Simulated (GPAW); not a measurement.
# Band structures of ZnBr₂ and CdBr₂

ZnBr₂ and CdBr₂ in single layers of one structure, both from an LDA calculation by GPAW. They differ in one element alone, Zn and Cd, which stand in one column of the periodic table. Each panel has its zero at its own valence-band top.

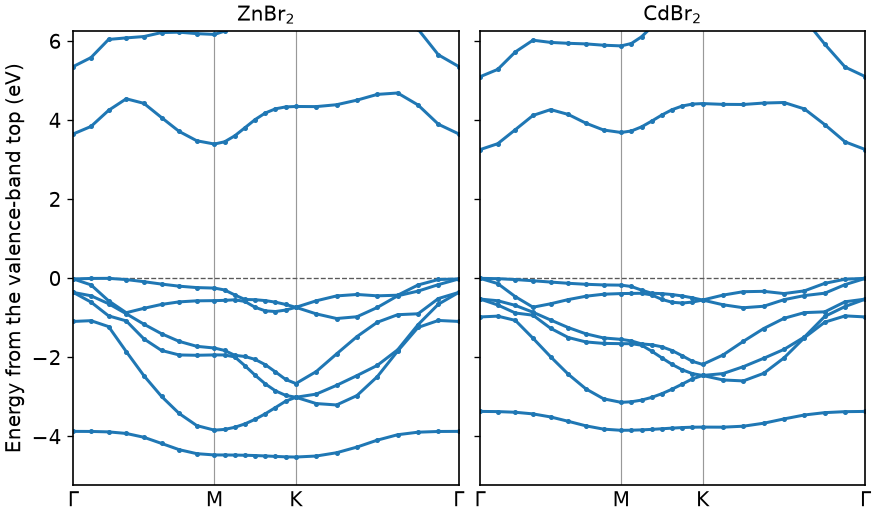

| compound | a (Å) | gap on the path (eV) | kind | valence top | conduction bottom |
| --- | --- | --- | --- | --- | --- |
| ZnBr₂ | 3.66 | 3.40 | indirect | between Γ and M (about 25 % of the way from Γ) | M |
| CdBr₂ | 3.90 | 3.26 | direct | Γ | Γ |

From ZnBr₂ to CdBr₂ the gap falls, from 3.40 to 3.26 eV. ZnBr₂ is indirect and CdBr₂ is direct. Spin–orbit coupling is left out, which matters most for the heaviest of them.

Wall times in the study that this comes from, which may hold more runs than are used here (GPAW, LDA, 3 atoms), on shared hosts:

| run | formula | k-mesh | cutoff | hardware | wall time |
| --- | --- | --- | --- | --- | --- |
| SCF | ZnBr2 | 9×9×1 | 600 eV | 8 MPI ranks of Intel Xeon Platinum 8375C at 2.90GHz (Ice Lake) | 12 s |
| bands | ZnBr2 | – | 600 eV | 8 MPI ranks of Intel Xeon Platinum 8375C at 2.90GHz (Ice Lake) | 17 s |
| SCF | CdBr2 | 9×9×1 | 450 eV | 4 MPI ranks of Arm Neoverse V1 | 7 s |
| bands | CdBr2 | – | 450 eV | 4 MPI ranks of Arm Neoverse V1 | 11 s |

Each time is that of one step. Some steps read the files of earlier runs, which need not all be listed here.
